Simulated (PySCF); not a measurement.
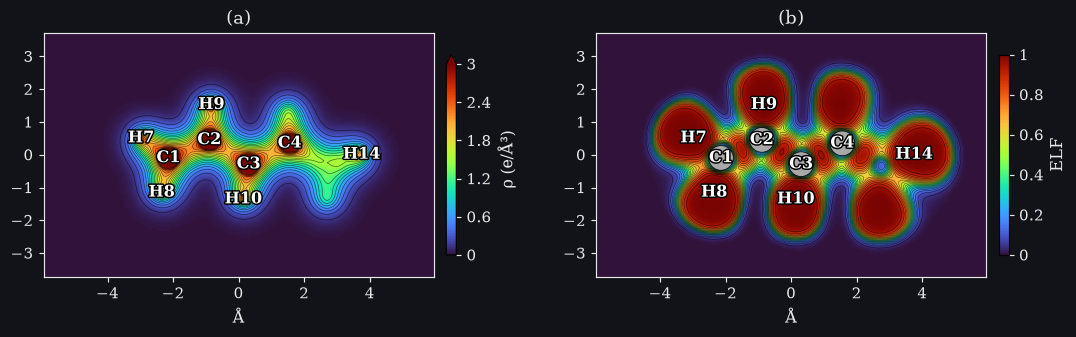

*C₅H₈Cl (SMILES C=C[CH+]CCCl) (charge +1). (a) electron density; (b) electron localisation function on the plane of atoms C1, C2 and C3. Grey discs cover the atomic cores in the ELF map.*

Geometry: GFN2-xTB, MD frame at 250 fs, 200 K.

These are results of PBE0/pcSseg-1, SCF density, gas phase, non-relativistic (PySCF), not measurements.

| atom | x (Å) | y (Å) | z (Å) |
| --- | --- | --- | --- |
| C | 2.4210 | 0.5782 | -0.1381 |
| C | 1.3836 | -0.3008 | -0.2311 |
| C | 0.0285 | 0.0410 | -0.0510 |
| C | -1.0003 | -0.8991 | -0.2598 |
| C | -2.3017 | -0.6977 | 0.4231 |
| Cl | -2.1210 | -1.4863 | 2.0748 |
| H | 3.4029 | 0.2445 | -0.2096 |
| H | 2.3259 | 1.6310 | 0.0476 |
| H | 1.6288 | -1.3199 | -0.4731 |
| H | -0.1126 | 1.0992 | 0.1313 |
| H | -1.2261 | -0.8591 | -1.3268 |
| H | -0.6340 | -1.9285 | -0.1279 |
| H | -2.5518 | 0.3502 | 0.5231 |
| H | -3.1711 | -1.2565 | 0.0420 |

Q: What does the map show?

A: The plane passes through C and H nuclei. C–C (1.36 Å): the density is about 2.2 e/Å³ at the midpoint; the ELF peaks at about 0.95 between the atoms (a covalent bond). C–H (1.04 Å): ρ at the midpoint is about 2.3 e/Å³; the ELF climbs to about 1 towards the hydrogen, as it does in any bond to H: a covalent bond by its length. C–C (1.41 Å): the density is about 2 e/Å³ at the midpoint; the ELF peaks at about 0.95 between the atoms: a covalent bond.

Timing: the PBE0/pcSseg-1 NMR shielding run behind this (14 atoms in its input) took 19 s on one thread of Arm Neoverse V1, with a peak memory of 0.7 GiB. The host was shared with other jobs.
